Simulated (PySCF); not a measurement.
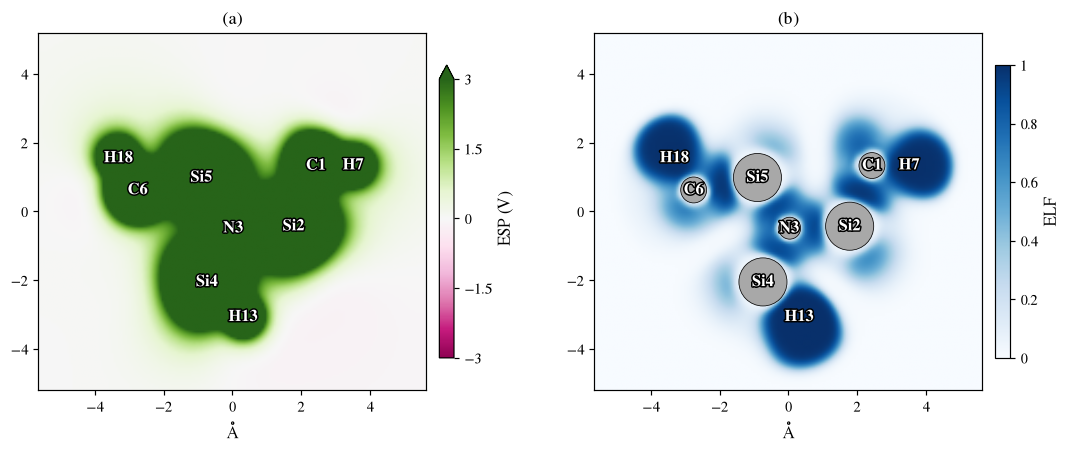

The picture shows: C2H13NSi3. (a) molecular electrostatic potential; (b) ELF on the plane of atoms Si5, C6 and H18. Grey discs cover the atomic cores in the ELF map.

Geometry: GFN2-xTB.

Computed with PBE0/pcSseg-1, SCF density, gas phase, non-relativistic in PySCF.

```xyz
19

C    -2.1501   -1.7750    0.5801
Si   -1.8862   -0.0451   -0.1321
N    -0.2145    0.4518   -0.0173
Si    0.1957    2.0896   -0.4601
Si    1.0171   -0.6863    0.4735
C     2.7376    0.0954    0.4242
H    -3.1940   -2.0595    0.4968
H    -1.5608   -2.5186    0.0547
H    -1.8770   -1.8214    1.6289
H    -2.6978    0.9199    0.6216
H    -2.2773   -0.0312   -1.5499
H     0.8136    2.7573    0.6885
H    -1.0415    2.7704   -0.8340
H     1.1158    2.0728   -1.6004
H     0.7280   -1.1292    1.8461
H     0.9892   -1.8361   -0.4436
H     2.9974    0.4270   -0.5755
H     3.4858   -0.6258    0.7369
H     2.8090    0.9533    1.0842
```

Describe what can be read from this map.

Answer.
- The section cuts through C, Si, N and H sites.
- Si–N (1.75 Å): the ELF peaks at about 0.90 between the atoms, as expected for a shared but strongly polarised pair.
- C–Si (1.89 Å): the ELF peaks at about 0.95 between the atoms (localised, covalent bonding).
- C–H (1.09 Å): the ELF climbs to about 1 towards the hydrogen, as it does in any bond to H; an ordinary covalent bond to hydrogen.
- Si–H (1.46 Å): the ELF climbs to about 1 towards the hydrogen.
- The potential has no marked negative region in this plane.

The PBE0/pcSseg-1 NMR shielding run behind this (19 atoms in its input) needed 54 s of wall time on one thread of Arm Neoverse V1, with a peak memory of 0.85 GiB. The host was shared with other jobs, which can slow a run.
